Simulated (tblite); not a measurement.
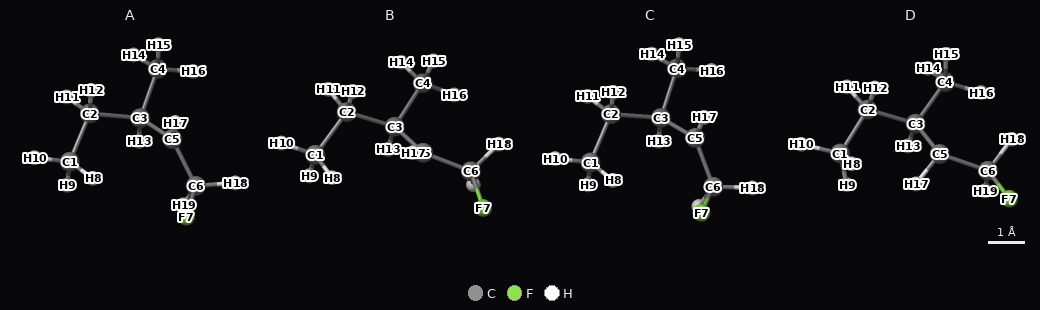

4 geometries from one relaxation of C6H12F (multiplicity 2), in shuffled order. A ball-and-stick model, seen at a tilt.

Method: tblite, GFN2-xTB geometry optimisation, gas phase. 

**Order the frames from highest to lowest energy.**

D, B, A, C. They are steps 0, 64, 137, 182, at +77.3 kJ/mol, +5.41 kJ/mol, +2.31 kJ/mol relative to the last. The energy falls by 77.3 kJ/mol in 182 geometry steps. The largest move after the best rigid fit is that of H17, 2.36 Å. By element the largest moves are H 2.36 Å, F 1.45 Å, C 0.66 Å. Among the contacts that change: C1–H10 1.133 → 1.088 Å, C5–C6 1.508 → 1.470 Å, C3–C5 1.512 → 1.477 Å, C1–H9 1.120 → 1.088 Å. Among the angles between lasting bonds that change: C3–C5–C6 112.4° → 123.6°, C3–C5–H17 108.3° → 118.5°, C6–C5–H17 112.1° → 117.4°. Among other motions, groups turn about C1–C2 by about 25°. The run took 0.81 s on 1 thread of Arm Neoverse V2 (shared host).
